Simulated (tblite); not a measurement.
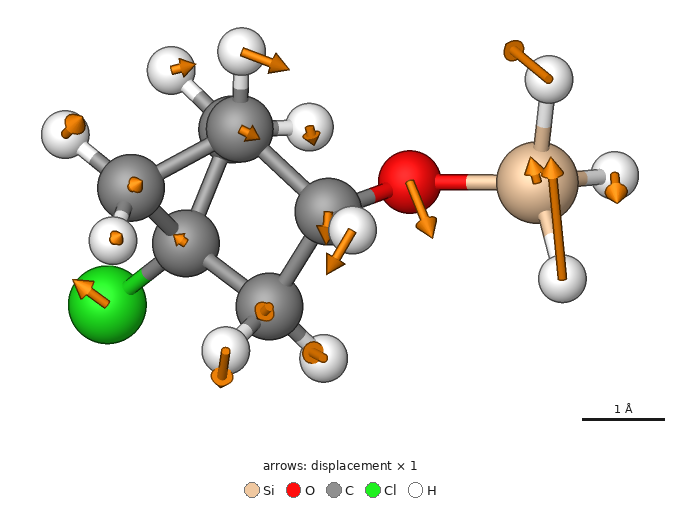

A relaxation of C₆H₁₁ClOSi. The starting structure is drawn; orange arrows show the displacements, at their true length. The two geometries are superimposed by the best rigid fit.

A ball-and-stick model, seen at a tilt.

Method: GFN2-xTB geometry optimisation, gas phase in tblite 0.8.0. 

### Atoms of which element are displaced furthest, and by how much?

Hydrogen: up to 1.68 Å, against 0.85 Å for oxygen.

### What happened in the run?

The atom that moves furthest after the best rigid fit is an H atom (1.68 Å). Largest moves by element: H 1.68 Å, O 0.85 Å, Cl 0.55 Å, C 0.43 Å, Si 0.36 Å. Among the contacts that change: O–Si 1.706 → 1.620 Å, C–Cl 1.718 → 1.758 Å, C–C 1.499 → 1.538 Å, C–H 1.122 → 1.088 Å. Bond angles that change, for instance: Si–O–C 114.1° → 131.1°, O–C–H 117.3° → 108.9°, O–C–C 105.9° → 114.3°. Groups turn about C–O by about 75°, C–C by about 30°. Over 150 geometry steps the energy falls by 26.7 kcal/mol.

Run time: the GFN2-xTB geometry optimisation behind this (20 atoms in its input) needed 2.4 s of wall time on one thread of Arm Neoverse N1, with a peak memory of 0.18 GiB. The host was shared with other jobs, which can slow a run.
